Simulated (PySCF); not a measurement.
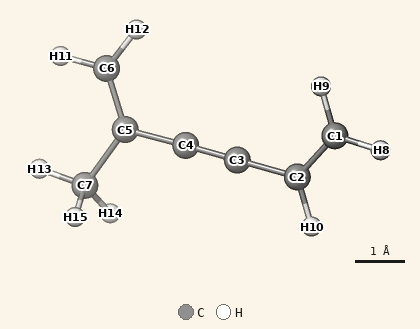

**Figure 1.** The structure (ball-and-stick view, seen at a tilt; atoms are numbered from 1 in the order of the input). Bond lengths as drawn: C–C 1.21 to 1.50 Å and C–H 1.08 to 1.09 Å.

**Excited-state calculation of C₇H₈**

The run: excited-state calculation of C₇H₈ (methyl divinyl acetylene), SMILES C=CC#CC(=C)C. Method and program: TDDFT PBE0/def2-SVPD, vertical, gas phase, core orbitals frozen in the response (PySCF 2.14.0).

The geometry comes from this level: GFN2-xTB.

Input:
```
{"job": {"kind": "uv", "xc": "PBE0", "basis": "def2-SVPD", "nstates": 6, "ntriplets": 2}, "charge": 0, "multiplicity": 1}
C      3.429204     0.386531     0.099203
C      2.532043    -0.324996    -0.577695
C      1.143286    -0.162662    -0.428174
C     -0.049699    -0.020868    -0.297997
C     -1.448908     0.123491    -0.162086
C     -1.970163     1.159987     0.493634
C     -2.277636    -0.954246    -0.797685
H      4.486505     0.235382    -0.035260
H      3.129704     1.139838     0.808769
H      2.840534    -1.081733    -1.289781
H     -3.035093     1.280197     0.599327
H     -1.347973     1.917379     0.939103
H     -3.337172    -0.760526    -0.649183
H     -2.070762    -1.007523    -1.866243
H     -2.028285    -1.922262    -0.363499
```

The first line tells a small driver script what to run in PySCF; the rest is the geometry in Å.

Machine: 1 CPU thread, shared host.

Run as:
```bash
OMP_NUM_THREADS=1 python <driver script> task.json out
```

What the program printed:
```
coarse grid: 12568 points
cycle   1  E = -270.8514491490  dE =  8.735e-01  |g| = 3.707e-01  |ddm| = 1.241e+01
cycle   2  E = -270.8624167215  dE = -1.097e-02  |g| = 3.198e-01  |ddm| = 4.443e+00
cycle   3  E = -270.8901982228  dE = -2.778e-02  |g| = 4.055e-02  |ddm| = 1.027e+00
cycle   4  E = -270.8902373286  dE = -3.911e-05  |g| = 3.885e-02  |ddm| = 1.398e-01
cycle   5  E = -270.8906527802  dE = -4.155e-04  |g| = 8.032e-03  |ddm| = 7.151e-02
cycle   6  E = -270.8906647915  dE = -1.201e-05  |g| = 3.718e-03  |ddm| = 2.887e-02
cycle   7  E = -270.8906683019  dE = -3.510e-06  |g| = 6.855e-04  |ddm| = 1.248e-02
final grid: 121432 points
cycle   8  E = -270.9340010884  dE = -2.993e-05  |g| = 6.847e-03  |ddm| = 1.903e-01
cycle   9  E = -270.9339994577  dE =  1.631e-06  |g| = 7.369e-03  |ddm| = 3.879e-02
cycle  10  E = -270.9340134195  dE = -1.396e-05  |g| = 1.798e-03  |ddm| = 1.803e-02
cycle  11  E = -270.9340142177  dE = -7.983e-07  |g| = 3.400e-04  |ddm| = 3.295e-03
cycle  12  E = -270.9340142448  dE = -2.703e-08  |g| = 1.006e-04  |ddm| = 8.872e-04
cycle  13  E = -270.9340142470  dE = -2.232e-09  |g| = 3.927e-05  |ddm| = 2.903e-04
cycle  14  E = -270.9340142474  dE = -4.200e-10  |g| = 1.023e-05  |ddm| = 1.005e-04
```

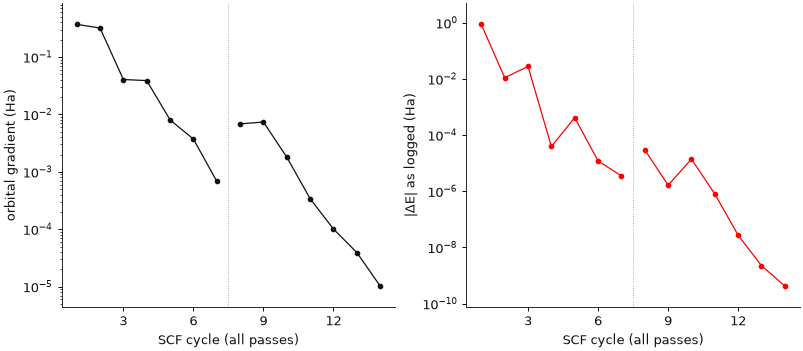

**Figure 2.** Convergence of the self-consistent field: orbital gradient and size of the energy change against the SCF cycle. The dotted line marks the change from a coarse to the final integration grid. The first 7 cycles use a coarse grid, the final grid takes over at cycle 8, and the field converges after 14 cycles in all.

```
converged SCF energy = -270.9340142474

Static polarisability (au): isotropic 95.325, principal 53.918 81.787 150.270

Singlet excitations
state   eV       nm        f      main configurations
  1   4.6761    265.1   0.40716   H->L 0.77, H-1->L 0.17
  2   4.7217    262.6   0.09828   H-1->L 0.79, H->L 0.16
  3   5.8070    213.5   0.00479   H->L+1 0.63, H-2->L 0.13, H->L+3 0.12
  4   6.0997    203.3   0.00201   H->L+2 0.56, H-2->L 0.27, H->L+3 0.10
  5   6.2587    198.1   0.00224   H->L+3 0.46, H->L+2 0.31
  6   6.8077    182.1   0.14786   H-1->L+1 0.49, H-2->L 0.17, H->L+1 0.12

Triplet excitations (Tamm-Dancoff, eV): 2.7746 4.0601
```

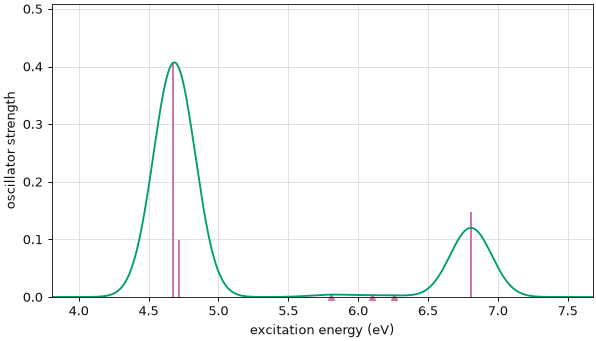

**Figure 3.** Computed excitations as sticks (degenerate states added up, dark ones marked on the axis), with a Gaussian envelope of 0.35 eV full width at half maximum, scaled to the tallest. Of the 6 states the lowest lies at 4.68 eV (f = 0.407); the strongest line is at 4.68 eV, or 265 nm (f = 0.407).

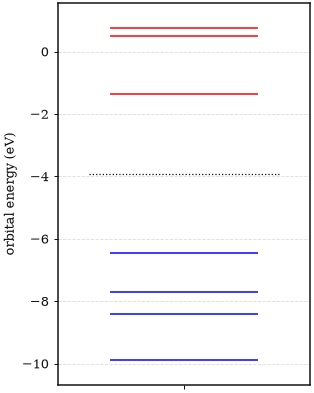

**Figure 4.** Orbital energies near the frontier; the dotted line parts filled from empty levels, and levels within 0.02 eV of each other stand side by side. Highest filled −6.46 eV, lowest empty −1.37 eV, 5.09 eV apart.

Summary:

- outcome: converged
- total energy: −270.934014 hartree
- HOMO: −6.46 eV
- LUMO: −1.37 eV
- dipole moment: 0.22 D
- mean polarisability: 95.33 a.u.
- lowest singlet excitation: 4.68 eV
- wall time: 15 s
- peak memory: 0.84 GiB

Hardware: one thread of AMD EPYC 9B45. The machine was shared with other jobs.
